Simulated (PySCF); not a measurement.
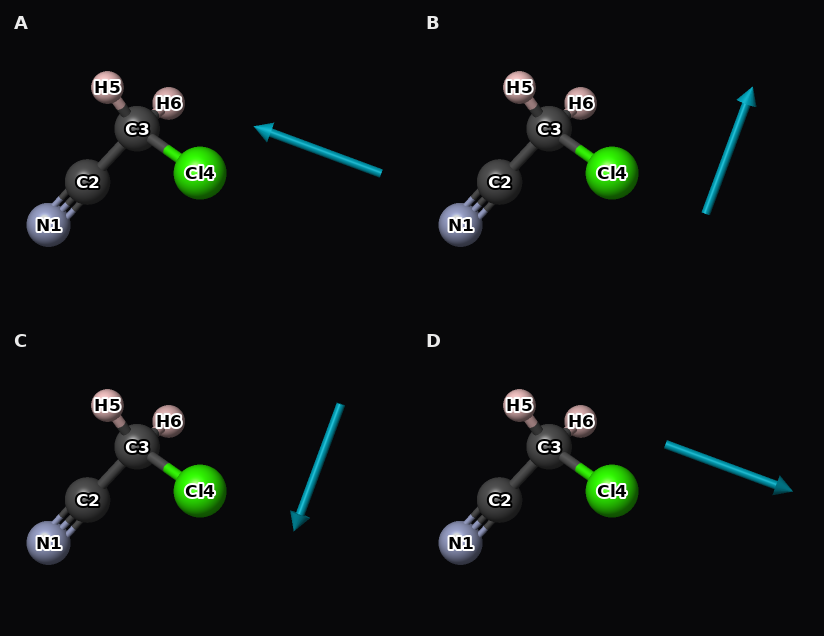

The same molecule four times, each with an arrow. The geometry was computed by an optimisation with GFN2-xTB. No frequency run is at hand to confirm it as a minimum. Method: B3LYP/pcJ-1, gas phase (PySCF 2.14.0).

> Which arrow points along the dipole moment, from the negative to the positive end?

B. The dipole moment is 3.32 D; it points from the side of N1 to the side of H5, H6 (the outermost atoms at the two ends).

The B3LYP/pcJ-1 indirect spin-spin coupling run behind this (6 atoms in its input) took 7.8 s of wall time on one thread (processor not recorded).
